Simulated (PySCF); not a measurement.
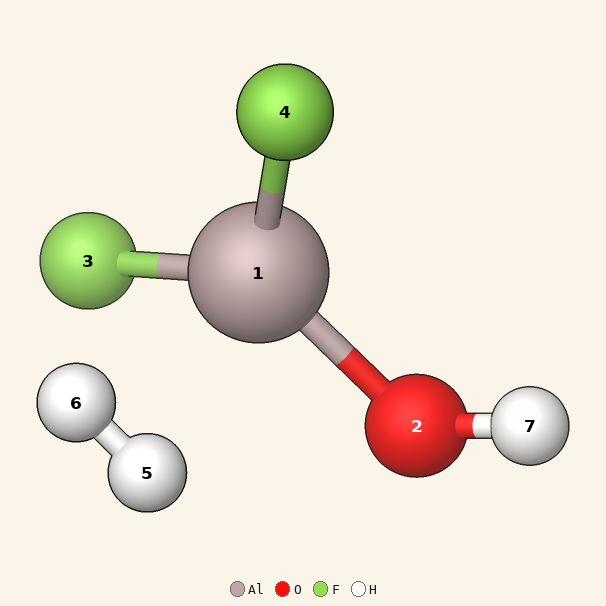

Atoms carry their numbers in the input. Computed geometry: PBE0-D4/def2-TZVP optimisation. No frequency run is at hand to confirm it as a minimum.

Estimate the angles O2–Al1–F3, O2–Al1–F4, F3–Al1–F4, Al1–O2–H7.

```
    angle  degrees
O2–Al1–F3    119.1
O2–Al1–F4    121.9
F3–Al1–F4    118.1
Al1–O2–H7    123.8
```

Cost: the PBE0-D4/def2-TZVP run behind this (7 atoms in its input) took 2.4 min (wall time) on 4 threads of Arm Neoverse V1. The host was shared with other jobs, which can slow a run.
